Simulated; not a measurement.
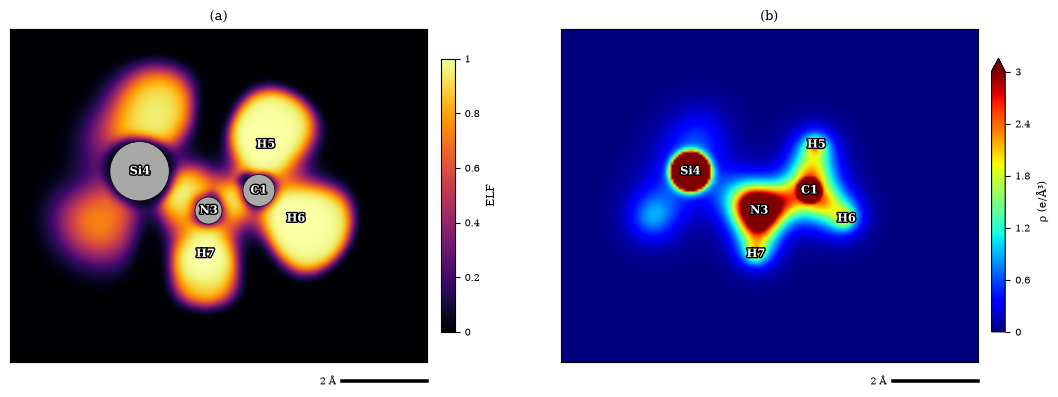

*CH4FNSi (charge +1, doublet). (a) ELF; (b) electron density on the plane of atoms C1, N3 and Si4. Grey discs cover the atomic cores in the ELF map.*

Geometry: PBE0-D3(BJ)/pcseg-1.

The calculation used an electronic-structure code, isolated molecule in a Gaussian basis; Kohn-Sham density functional theory, functional PBE0.

| atom | x (Å) | y (Å) | z (Å) |
| --- | --- | --- | --- |
| C | -0.4305 | 0.7558 | -0.0747 |
| F | 1.7941 | 3.1062 | 2.0159 |
| N | 0.2824 | 1.2600 | 0.8605 |
| Si | 0.2708 | 3.0093 | 1.5206 |
| H | -1.1138 | 1.3929 | -0.6418 |
| H | -0.3638 | -0.3075 | -0.3158 |
| H | 0.9092 | 0.6108 | 1.3517 |
| H | -0.0393 | 3.8464 | 0.3317 |

What does the map show?

Answer. The plane passes through C, N, Si and H nuclei. C–N (1.28 Å): ρ is about 2.8 e/Å³ halfway; the ELF peaks at about 0.90 between the atoms: localised, covalent bonding. Si–N (1.87 Å): ρ is about 0.85 e/Å³ halfway; the ELF peaks at about 0.95 between the atoms (a polar covalent bond). N–H (1.03 Å): the density is about 2.9 e/Å³ at the midpoint; the ELF climbs to about 1 towards the hydrogen, as it does in any bond to H (an ordinary covalent bond to hydrogen). C–H (1.09 Å): ρ is about 2.2 e/Å³ halfway; the ELF climbs to about 1 towards the hydrogen: an ordinary covalent bond to hydrogen.

The run behind this (8 atoms in its input) took 3.6 s on 2 threads of Intel Xeon 6975P-C (Granite Rapids). Command: `dft run input.yaml --threads 2 --pin off --max-ram 4350MiB --events-out events.jsonl --progress --plain --runs-dir runs`. The host was shared with other jobs. The program was a development build.
